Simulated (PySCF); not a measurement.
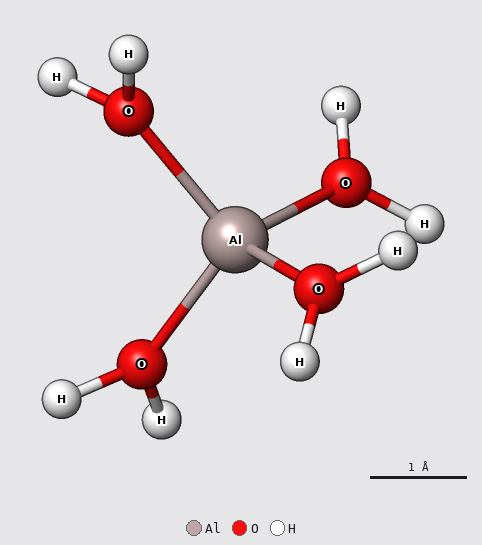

*The structure as given in the input (ball-and-stick view, seen at a tilt). Sticks mark near contacts.*

**Geometry relaxation, with input and output: AlH$_{8}$O$_{4}$ (charge +3)**

AlH$_{8}$O$_{4}$, charge +3, computed with PBE0-D3(BJ)/def2-SVPD geometry optimisation, gas phase (PySCF 2.14.0).

What the program printed
```
step   0  E = -546.33530625  max force = 0.029913
step   1  E = -546.34143264  max force = 0.010057
step   2  E = -546.34202698  max force = 0.003783
step   3  E = -546.34214319  max force = 0.001419
step   4  E = -546.34215076  max force = 0.000255
optimisation converged
```

Trajectory as extended XYZ (Å, eV, eV/Å), 5 frames, from step=0 to step=4
```
13
Properties=species:S:1:pos:R:3:forces:R:3 step=0 energy=-14866.54091
Al   -2.5857   -0.4450    0.3543   -0.5501   0.7465  -0.3362
O    -1.9303   -0.1075    1.9509    1.1615   1.1820   1.5382
H    -1.9824   -0.6727    2.7506   -0.0919  -0.2752   0.1641
H    -1.4046    0.6963    2.2656   -0.5152  -0.6722  -0.4601
O    -2.8798   -2.1636    0.1352   -0.2592  -1.1015  -0.0009
H    -2.3225   -2.8102   -0.3347    0.4619  -0.2602  -0.3947
H    -3.5995   -2.7133    0.5058   -0.4291  -0.0491   0.2122
O    -1.4539    0.1742   -0.8776    0.0735  -0.0225  -0.0165
H    -1.6619    0.6902   -1.6720   -0.2859   0.4324  -0.6128
H    -0.4947    0.0426   -0.9051    0.8390  -0.1318   0.0299
O    -4.1671    0.4107    0.1849   -0.6847   0.7305   0.1926
H    -4.8542    0.2686   -0.4944   -0.1639  -0.3295  -0.4256
H    -4.5512    1.1667    0.7039    0.4440  -0.2494   0.1097
13
Properties=species:S:1:pos:R:3:forces:R:3 step=1 energy=-14866.70762
Al   -2.6088   -0.4677    0.3365    0.0859  -0.1210   0.0016
O    -1.8937   -0.1336    2.0068   -0.3986  -0.5172  -0.4587
H    -1.9241   -0.7386    2.7868    0.0506   0.1429  -0.0412
H    -1.4003    0.6666    2.2634    0.2487   0.3402   0.2444
O    -2.9076   -2.2752    0.1085    0.0890   0.3235   0.0381
H    -2.3272   -2.8989   -0.3902   -0.1335  -0.0179   0.0728
H    -3.6683   -2.7903    0.4676    0.1018  -0.0483  -0.0782
O    -1.4175    0.1666   -0.9196   -0.1733  -0.0400   0.0910
H    -1.6605    0.7037   -1.7124    0.1007  -0.0606   0.0774
H    -0.4386    0.0396   -0.9450   -0.1086   0.0260  -0.0110
O    -4.2275    0.3862    0.1589    0.3556  -0.2175   0.0132
H    -4.9279    0.2145   -0.5148    0.0020   0.1106   0.1180
H    -4.5336    1.1041    0.7564   -0.2203   0.0795  -0.0675
13
Properties=species:S:1:pos:R:3:forces:R:3 step=2 energy=-14866.72379
Al   -2.6089   -0.4691    0.3348    0.0286  -0.0765  -0.0070
O    -1.8954   -0.1382    1.9959   -0.0395   0.0127  -0.1945
H    -1.9164   -0.7317    2.7820   -0.0041  -0.0033   0.0075
H    -1.3985    0.6695    2.2621   -0.0011  -0.0135   0.0450
O    -2.9013   -2.2680    0.1045   -0.0083   0.1443   0.0505
H    -2.3382   -2.9067   -0.3908    0.0232   0.0103  -0.0171
H    -3.6595   -2.7843    0.4626   -0.0067  -0.0234  -0.0031
O    -1.4262    0.1668   -0.9149   -0.0175  -0.0313   0.0541
H    -1.6423    0.7054   -1.7115   -0.0382   0.0016   0.0062
H    -0.4498    0.0355   -0.9306   -0.0013  -0.0116   0.0184
O    -4.2238    0.3812    0.1632    0.1558  -0.0470   0.0734
H    -4.9267    0.2160   -0.5066   -0.0122   0.0126  -0.0046
H    -4.5487    1.1005    0.7520   -0.0787   0.0251  -0.0287
13
Properties=species:S:1:pos:R:3:forces:R:3 step=3 energy=-14866.72696
Al   -2.6082   -0.4687    0.3362   -0.0079  -0.0064   0.0309
O    -1.8946   -0.1390    1.9886    0.0464   0.0730  -0.0292
H    -1.9208   -0.7374    2.7704    0.0007  -0.0086   0.0254
H    -1.3959    0.6660    2.2673   -0.0481  -0.0701  -0.0097
O    -2.9008   -2.2603    0.1081    0.0121   0.0473   0.0106
H    -2.3311   -2.8893   -0.3920    0.0025  -0.0201  -0.0113
H    -3.6548   -2.7855    0.4622   -0.0099  -0.0202   0.0008
O    -1.4297    0.1623   -0.9103   -0.0161  -0.0107   0.0061
H    -1.6542    0.7004   -1.7046    0.0079   0.0108  -0.0160
H    -0.4538    0.0303   -0.9286    0.0176   0.0042  -0.0049
O    -4.2180    0.3827    0.1678    0.0191   0.0025   0.0216
H    -4.9137    0.2106   -0.5075   -0.0199   0.0033  -0.0137
H    -4.5599    1.1049    0.7451   -0.0045  -0.0050  -0.0107
13
Properties=species:S:1:pos:R:3:forces:R:3 step=4 energy=-14866.72716
Al   -2.6083   -0.4683    0.3367   -0.0100   0.0034   0.0099
O    -1.8944   -0.1394    1.9882    0.0131   0.0007  -0.0079
H    -1.9204   -0.7379    2.7705   -0.0024  -0.0043   0.0052
H    -1.3985    0.6645    2.2686   -0.0073   0.0001   0.0022
O    -2.8994   -2.2595    0.1080    0.0023   0.0056   0.0060
H    -2.3307   -2.8891   -0.3933    0.0015  -0.0021  -0.0059
H    -3.6529   -2.7863    0.4620   -0.0017  -0.0043  -0.0002
O    -1.4302    0.1630   -0.9105    0.0069  -0.0047  -0.0063
H    -1.6521    0.7014   -1.7056   -0.0031   0.0033  -0.0022
H    -0.4540    0.0314   -0.9279    0.0044   0.0021   0.0014
O    -4.2186    0.3821    0.1685   -0.0049   0.0025   0.0039
H    -4.9147    0.2108   -0.5072   -0.0011  -0.0014  -0.0054
H    -4.5618    1.1043    0.7449    0.0023  -0.0009  -0.0008
```

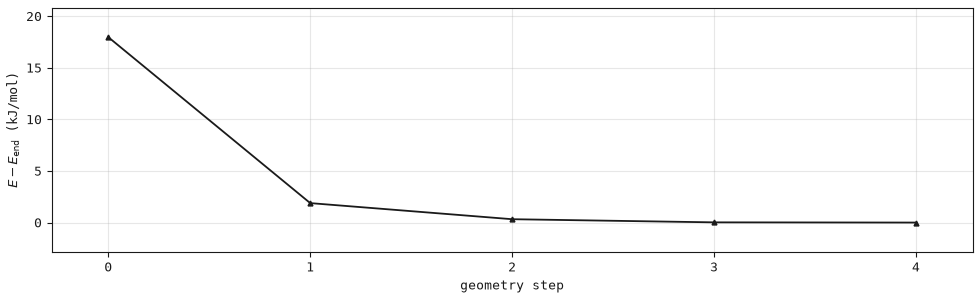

*Progress of the relaxation, step by step (steps are counted from 0).*

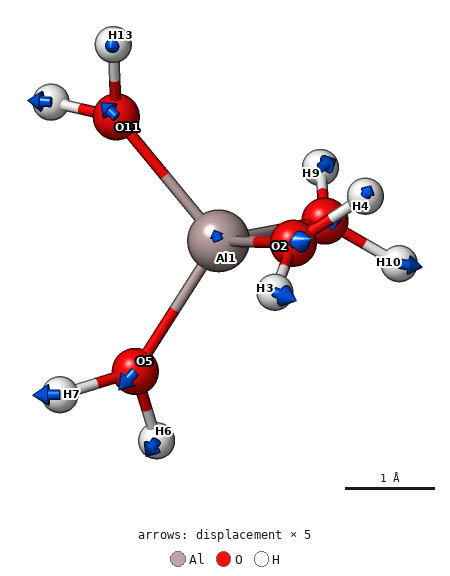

*The starting structure with the displacements as blue arrows, magnified 5 times (ball-and-stick view, seen at a tilt). The two geometries are laid on each other by the best rigid fit.*

After 4 geometry steps the energy has fallen by 18.0 kJ/mol. Largest force component: 1.5 eV/Å at the start, 0.013 eV/Å at the end. The largest move after the best rigid fit is that of O2, 0.065 Å. Largest moves by element: O 0.065 Å, H 0.064 Å, Al 0.028 Å. Among the contacts that change: Al1–O2 1.759 → 1.829 Å, Al1–O8 1.784 → 1.828 Å, O2–H4 1.011 → 0.985 Å, Al1–O11 1.806 → 1.829 Å. Among the angles that change: H12–O11–H13 101.6° → 106.4°, Al1–O11–H13 130.5° → 126.4°, H6–O5–H7 103.3° → 106.4°. (Atoms are counted from 1 in the order of the input.)

This output came from the following input.

The input
```
{"job": {"xc": "PBE0", "basis": "def2-SVPD", "d3": "d3bj", "grid": 2, "kind": "geom", "shake": 0.01}, "charge": 3, "multiplicity": 1, "parts": [{"atoms": "0-0", "charge": 3, "multiplicity": 1}, {"atoms": "1-3", "charge": 0, "multiplicity": 1}, {"atoms": "4-6", "charge": 0, "multiplicity": 1}, {"atoms": "7-9", "charge": 0, "multiplicity": 1}, {"atoms": "10-12", "charge": 0, "multiplicity": 1}]}
Al    -2.585696    -0.444977     0.354249
O     -1.930289    -0.107528     1.950921
H     -1.982373    -0.672669     2.750651
H     -1.404591     0.696341     2.265616
O     -2.879796    -2.163581     0.135166
H     -2.322490    -2.810233    -0.334648
H     -3.599514    -2.713259     0.505818
O     -1.453871     0.174189    -0.877577
H     -1.661920     0.690216    -1.672021
H     -0.494738     0.042598    -0.905057
O     -4.167057     0.410726     0.184938
H     -4.854208     0.268608    -0.494413
H     -4.551191     1.166665     0.703871
```

The first line tells a small driver script what to run in PySCF; the rest is the geometry in Å.

Launch command:
```bash
OMP_NUM_THREADS=1 python <driver script> task.json out
```

Results in brief

- outcome: converged
- total energy: −546.342151 hartree
- point group: C1
- hardware: 1 CPU thread, shared host
- wall time: 40 s
- peak memory: 0.82 GiB

Hardware: one thread of Intel Xeon 6975P-C. The machine was shared with other jobs.
